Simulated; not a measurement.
# Relaxation around a Mn interstitial in Si

A Mn interstitial in Si, a crystal with space group Fd3̄m: neutral, in a supercell of 65 atoms whose total spin moment was set to 3 μB. The atoms were relaxed with r²SCAN+U.

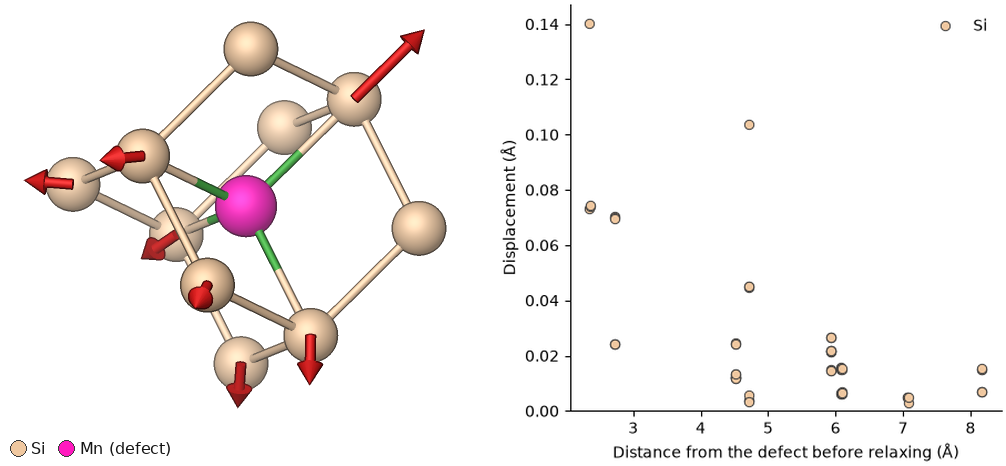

Left: the surroundings of the defect before relaxing, with arrows 11 times as long as the displacements. Right: how far each other atom moves.

The nearest neighbours of the Mn atom are four Si. Their distance from it grows from 2.36 to 2.44 Å on average. The largest displacement of another atom is 0.14 Å; beyond 5.4 Å, half the shortest distance between a defect and its periodic image, no atom moves by more than 0.03 Å.

Measured cost: 8.1 min on 4 threads of Arm Neoverse V2, shared host (relaxation of atoms, r2SCAN+U, spin-polarised, MnSi64, 65 atoms, k-mesh 1×1×1, cutoff 500 eV).
